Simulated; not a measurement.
## Electronic structure of FGaH2···H2O···HF in real space

Input file:

```
crystal:
  periodic: [false, false, false]
  atoms:
    - { symbol: Ga, position_ang: [-0.6449, -1.1511, 0.3241] }
    - { symbol: O, position_ang: [1.2994, -0.3073, -0.2416] }
    - { symbol: H, position_ang: [-1.2006, -2.0373, -0.7948] }
    - { symbol: H, position_ang: [-0.5381, -1.2822, 1.8407] }
    - { symbol: H, position_ang: [-0.6623, 1.5569, 0.0333] }
    - { symbol: F, position_ang: [-1.5525, 0.7554, 0.0784] }
    - { symbol: H, position_ang: [1.0463, 0.9344, -0.1428] }
    - { symbol: F, position_ang: [0.4553, 1.9781, -0.0511] }
    - { symbol: H, position_ang: [1.7974, -0.4467, -1.0463] }
basis:
  gaussian: { orbitals: def2-SVP }
hamiltonian:
  xc: pbe
  dispersion: d4
relax:
  f_tol: 0.15
  max_steps: 25
  restrain:
    - { distance: [0, 5], at: 1.79, k: 30.0 }
    - { distance: [4, 7], at: 0.88, k: 30.0 }
    - { distance: [6, 1], at: 0.97, k: 30.0 }
    - { distance: [0, 1], at: 3.18, k: 30.0 }
    - { distance: [4, 5], at: 2.18, k: 30.0 }
    - { distance: [6, 7], at: 2.18, k: 30.0 }
output:
  orbitals: {}
```

Command:

```sh
dft run input.yaml --threads 2 --pin off --max-ram 3072MiB --backend cpu --events-out ev --progress --plain --runs-dir out
```

The fields are those of the run's last geometry, not of the input's.

Not at a stationary point (largest force 1.5 eV/Å).

Computed with an electronic-structure code, RKS PBE-D4/def2-SVP.

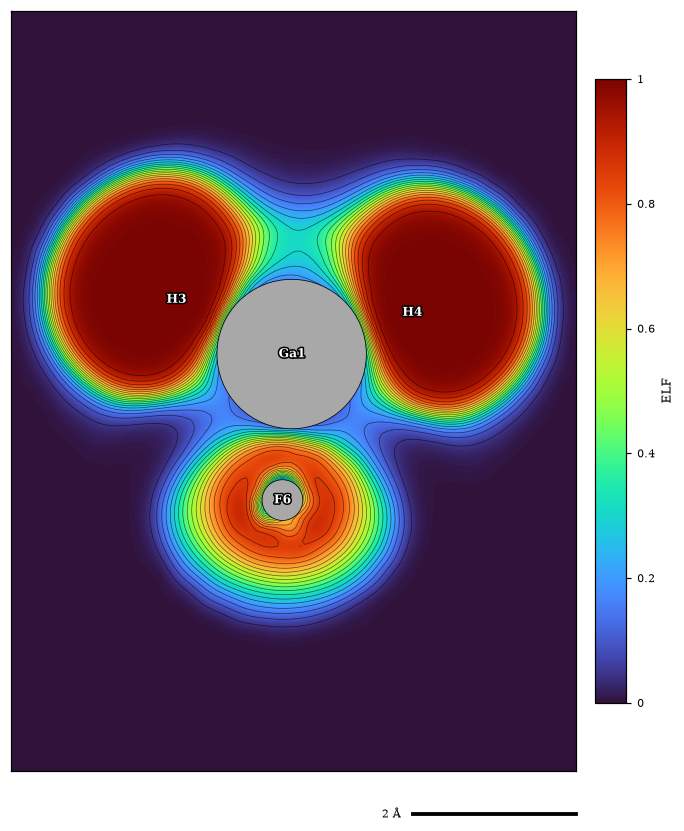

Figure 1. ELF on the plane of atoms H3, Ga1 and F6. Grey discs cover the atomic cores.

**What do the fields say about this system?**

The plane passes through Ga, H and F nuclei.
Ga–F (1.80 Å): the ELF peaks at about 0.80 in the valence shell of F, 0.5 Å from its nucleus, and is about 0.15 at the midpoint.
Ga–H (1.57 Å): the ELF climbs to about 1 towards the hydrogen.
The ELF also peaks beside F6, away from the bonds: lone-pair regions.

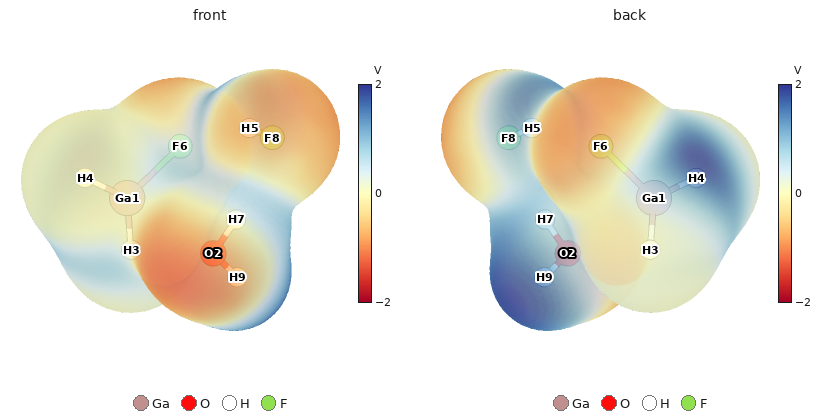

Figure 2. The molecular electrostatic potential painted on the density surface at 0.001 e/bohr³, seen from the front and from behind; red is negative and blue positive.

**Which sites attract a positive test charge, and which a negative one?**

A positive charge is drawn to the negative regions and a negative charge to the positive ones. The most negative region (about −1.2 V) lies over O2, the most positive (about +1.9 V) over Ga1 and H9. O2 is a likely acceptor of a hydrogen bond.

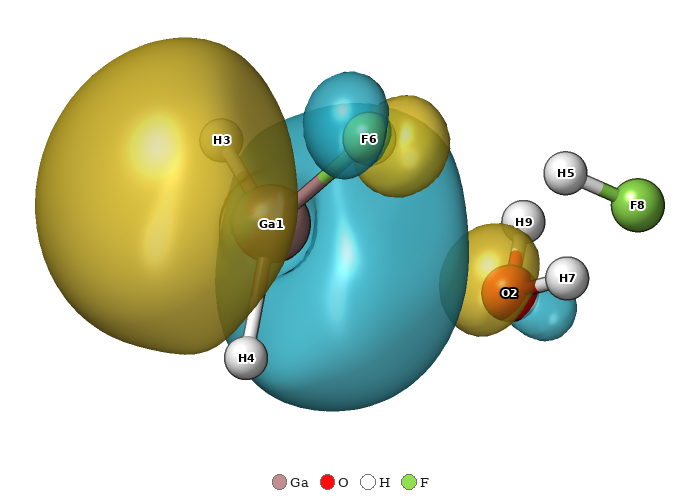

Figure 3. One frontier orbital at ±0.08 Å⁻³ᐟ² (yellow and cyan are the two phases), seen from one side.

**Which orbital is it: HOMO or LUMO?**

The LUMO, at −1.96 eV. It lies mainly on Ga1 (about 75 %) and F6 (about 5 %).

Run time: the PBE-D4/def2-SVP relaxation behind this (9 atoms in its input) took 13 s of wall time on 2 threads of Intel Xeon Platinum 8488C (Sapphire Rapids), with a peak memory of 0.16 GiB. The host was shared with other jobs. The program was a development build.
